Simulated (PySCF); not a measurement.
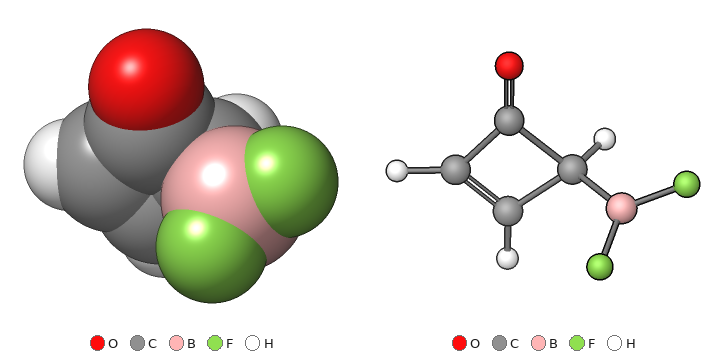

Two views of one molecule.

Computed geometry: GFN2-xTB optimisation. No frequency run is at hand to confirm it as a minimum.

What does the picture show?

It has 11 atoms: 4 carbon, 3 hydrogen, 1 boron, 2 fluorine and 1 oxygen (C4H3BF2O). As SMILES it reads `O=C1C=C[C@@H]1B(F)F`. Independent rings (smallest set): 1 of 4 members. Among its groups: ketone, alkene. This geometry has C1 symmetry. Coordination, clear cases only: 1 C trigonal planar; 1 B trigonal planar.

The parts below concern this one geometry. Atoms keep their numbers from picture to picture.

## Shape

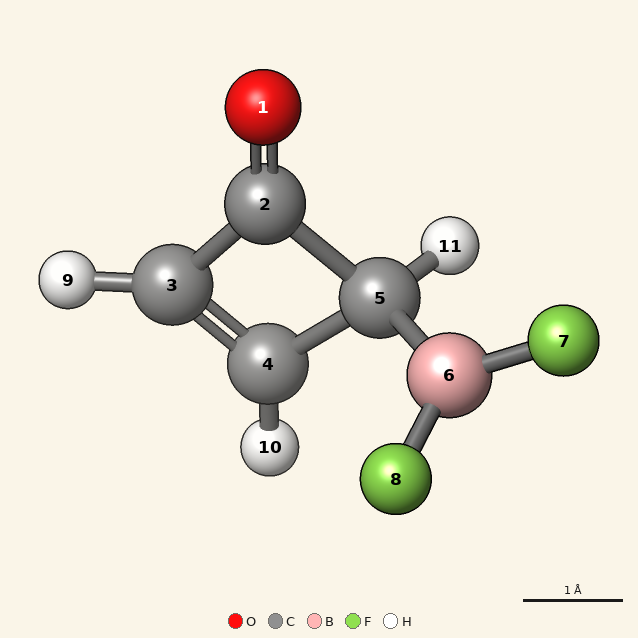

The atoms are numbered. No frequency run is at hand to confirm it as a minimum.

Give these bond angles: O1–C2–C5, C2–C3–C4, C2–C3–H9, C2–C5–C4, C2–C5–H11, C4–C3–H9, C4–C5–B6, C4–C5–H11, C5–C4–H10, C5–B6–F8, B6–C5–H11, F7–B6–F8.

```
    angle  degrees
 O1–C2–C5    133.0
 C2–C3–C4     92.7
 C2–C3–H9    132.6
 C2–C5–C4     82.1
C2–C5–H11    111.4
 C4–C3–H9    134.7
 C4–C5–B6    118.6
C4–C5–H11    114.9
C5–C4–H10    129.6
 C5–B6–F8    122.4
B6–C5–H11    112.2
 F7–B6–F8    114.5
```

## Electronic properties

No frequency run is at hand to confirm it as a minimum. Level of theory: B3LYP/pcJ-1, gas phase (PySCF 2.14.0).

Predict the main results.

- dipole moment: 3.64 D
- HOMO energy (Kohn–Sham orbital): −7.55 eV
- LUMO energy (Kohn–Sham orbital): −2.19 eV
- HOMO–LUMO gap: 5.36 eV

## Spin–spin coupling

No frequency run is at hand to confirm it as a minimum. Level of theory: B3LYP/pcJ-1 indirect spin-spin coupling, non-relativistic, gas phase (PySCF 2.14.0). Isotopes: 11B, 13C, 19F, 1H, 17O.

Give the spin–spin coupling constants of these pairs, with the number of bonds between them: C5/B6, B6/F7, C4/B6, C2/F8, B6/H10, F7/H11, F8/H11.

```json
{"pair": "C5, B6", "bonds apart": "1", "J (Hz)": "88.4"}
{"pair": "B6, F7", "bonds apart": "1", "J (Hz)": "−130.7"}
{"pair": "C4, B6", "bonds apart": "2", "J (Hz)": "−3.3"}
{"pair": "C2, F8", "bonds apart": "3", "J (Hz)": "0.8"}
{"pair": "B6, H10", "bonds apart": "3", "J (Hz)": "0.8"}
{"pair": "F7, H11", "bonds apart": "3", "J (Hz)": "−2.6"}
{"pair": "F8, H11", "bonds apart": "3", "J (Hz)": "14.3"}
```

Density functionals are unreliable for couplings to fluorine, so those rows may be far off.

## Quadrupole coupling

No frequency run is at hand to confirm it as a minimum. Electric field gradients from the ground-state density, B3LYP/pcJ-1 (PySCF 2.14.0), non-relativistic apart from any core potentials.

Give the largest field-gradient component, the quadrupole coupling constant and the asymmetry for 17O at O1 (Q = −25.6 mb), 11B at B6 (Q = 40.59 mb), 2H at H9 (Q = 2.86 mb), 2H at H10 (Q = 2.86 mb), 2H at H11 (Q = 2.86 mb).

```tsv
atom	V_zz (a.u.)	e²qQ/h (MHz)	η
O1	−1.723	10.36	0.53
B6	0.334	3.18	0.68
H9	0.330	0.222	0.04
H10	0.326	0.219	0.01
H11	0.294	0.197	0.02
```

The geometry is semi-empirical. Around B such bond lengths and angles can be off by a tenth of an ångström or more and by several degrees, and values that hang on the shape move with them.

The B3LYP/pcJ-1 indirect spin-spin coupling run behind this (11 atoms in its input) took 74 s of wall time on one thread of Arm Neoverse N1, with a peak memory of 0.9 GiB. The host was shared with other jobs, which can slow a run.
